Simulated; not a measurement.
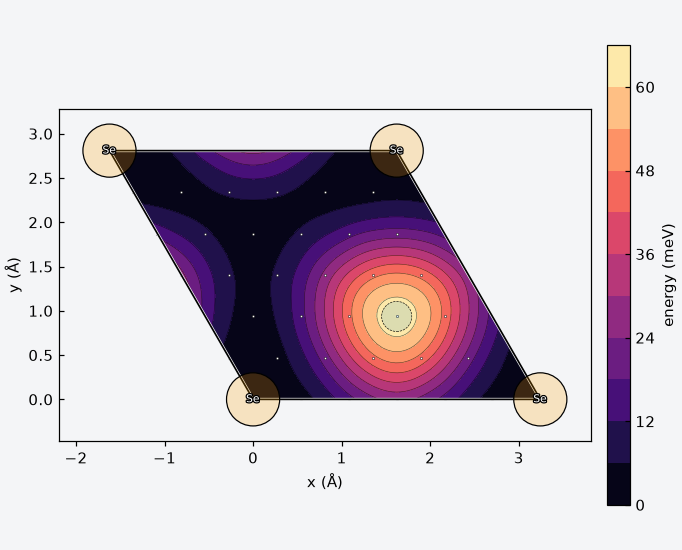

Au on a two-dimensional sheet of WSe₂ of the 1T type (3 atoms of substrate and one adsorbate in a 1 × 1 cell). 
- Au is moved over the surface cell; relaxed at each place: the height of the adsorbate's atoms; substrate rigid; the origin of the map has the adsorbate above Se2.
- Places are given modulo a cell vector. The map is drawn in real space over the plane of the surface.
- Grid: 6 × 6 points; 10 points were computed and 26 follow by symmetry.
- All energies are given in meV relative to the lowest grid point.
- With one adsorbate in each 1 × 1 cell, its nearest image is 3.2 Å away, so neighbouring adsorbates interact.
- Computed with DFT PBE+D3(BJ), scalar-relativistic, plane waves, PAW. Settings: cutoff 420 eV, k-mesh 9×9×1, gaussian smearing 0.1 eV, spin-polarised.

In the figure: filled contours, dots at the grid points, labelled circles for the atoms of the top layer and small ones for the second layer, the outline of one cell of the plane. Between grid points the surface is interpolated.

The lowest grid point is at the top site over a surface Se atom, (0/6, 0/6) of the cell vectors. A higher local minimum lies near a threefold hollow over a third-layer Se atom, (2/6, 4/6) of the cell vectors (3.5 meV above the lowest at that grid point). The highest grid point, a threefold hollow over a second-layer W atom, (4/6, 2/6) of the cell vectors, lies 63.2 meV above the lowest. On the interpolated surface the easiest way out of the lowest well to the well at a threefold hollow over a third-layer Se atom, (2/6, 4/6) of the cell vectors passes a barrier of about 4.3 meV. At the lowest point the adsorbate has 1 Se at 2.72 Å as nearest neighbours, at the highest 3 Se at 3.29 Å. Its relaxed height above the top atom is 2.72 Å at the lowest and 2.70 Å at the highest point.

Au is replaced by CO; with it change spin treatment unpolarised (before polarised). With one adsorbate in each 1 × 1 cell, its nearest image is 3.2 Å away, so neighbouring adsorbates interact. The runs have no spin polarisation; a magnetic state may lie lower.

> What does this change do to the map?

The minimum (interpolated where it lies between grid points) moves from the top site over a surface Se atom, (0/6, 0/6) of the cell vectors to a threefold hollow over a second-layer W atom, (4/6, 2/6) of the cell vectors. The highest place moves from a threefold hollow over a second-layer W atom, (4/6, 2/6) of the cell vectors to the top site over a surface Se atom, (0/6, 0/6) of the cell vectors. The span from the lowest to the highest grid point grows from 63.2 to 67.8 meV.

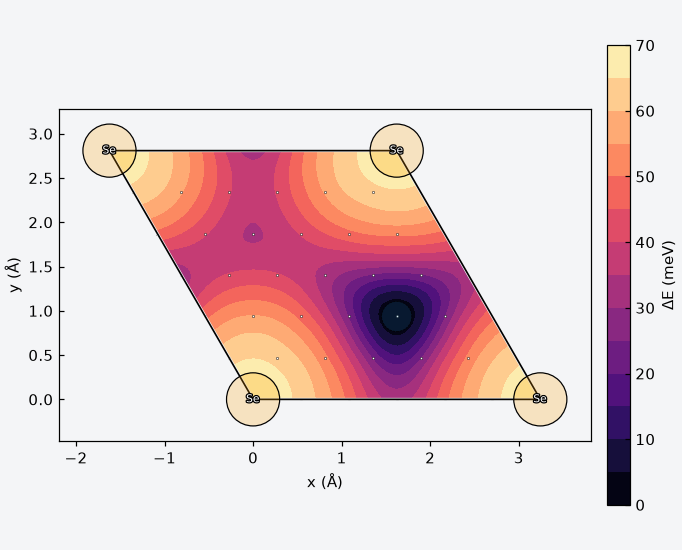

The map after the change, on a colour scale of its own. The picture shows filled contours, dots at the grid points, labelled circles for the atoms of the top layer and small ones for the second layer, the outline of one cell of the plane. Between grid points the surface is interpolated.

PAW datasets: the set soft_1.

Of two timed runs behind this (inputs of 4 to 5 atoms), the shorter needed 21 min of wall time and the longer 24 min, on 1 to 2 threads of Arm Neoverse N1 or Arm Neoverse V2. Launch command of the longer: `dft run input.yaml --threads 1 --pin off --max-ram 3072MiB --backend cpu --events-out ev --progress --plain --runs-dir out`. The hosts were shared, and the program was a development build.
